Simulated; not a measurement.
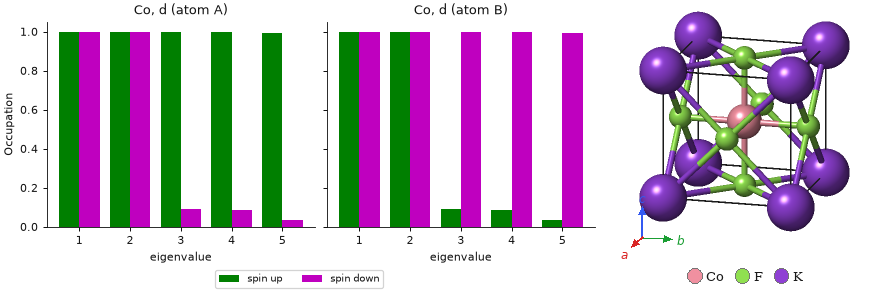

Eigenvalues of the local occupation matrix of the d shell, one panel for each unlike atom (Löwdin-orthogonalised atomic projectors). The structure is drawn too.

The material is KCoF₃, space group Pm-3m, 10 atoms in the cell, a structure borrowed from another compound.

Computed with an electronic-structure code: DFT with r2SCAN, PAW plane waves, Ueff = 1.58 eV on Co d, spin-polarised, 4×6×4 k mesh.

What configuration do these occupations show?

Counting eigenvalues over 0.6 as filled, Co (atom A) has 7 filled d states (d⁷), 5 up and 2 down, high spin; the eigenvalues sum to 7.2; Co (atom B) has 7 filled d states (d⁷), 2 up and 5 down, high spin; the eigenvalues sum to 7.2. The small eigenvalues come from mixing with neighbours' orbitals.

The structure was built from a prototype or by substitution, so it need not be a known phase.

Cost: the run behind this (10 atoms in its input) took 5 min of wall time on 2 threads of Arm Neoverse V1, with a peak memory of 1.8 GiB. The host was shared with other jobs. The program was a development build.
